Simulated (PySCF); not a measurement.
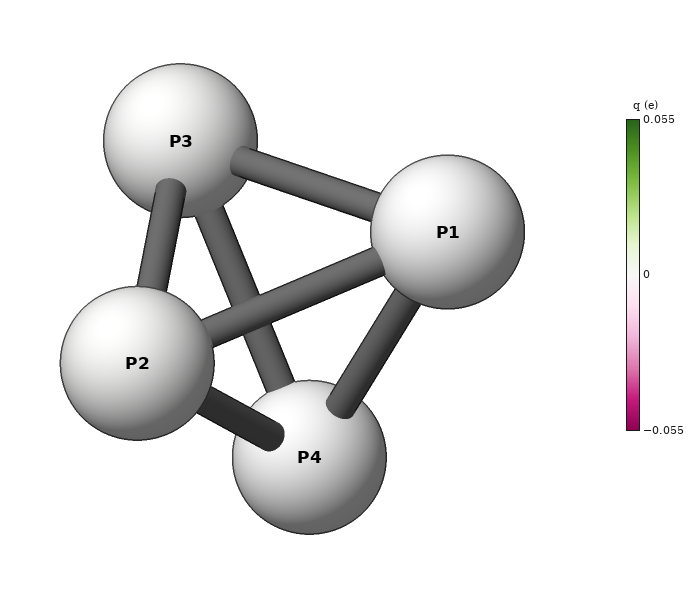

Atoms are coloured by their ESP-fitted charges. The geometry was computed by an optimisation with PBE0-D3(BJ)/def2-SVP. No frequency run is at hand to confirm it as a minimum. Level of theory: PBE0/IGLO-III, gas phase (PySCF 2.14.0).

List the ESP-fitted charges.

```json
{"atom": "P1", "value (e)": "0.00"}
{"atom": "P2", "value (e)": "0.00"}
{"atom": "P3", "value (e)": "0.00"}
{"atom": "P4", "value (e)": "0.00"}
```

Time and hardware: the PBE0/IGLO-III NMR shielding run behind this (4 atoms in its input) took 10 s on one thread of Arm Neoverse V1, with a peak memory of 0.85 GiB. The host was shared with other jobs.
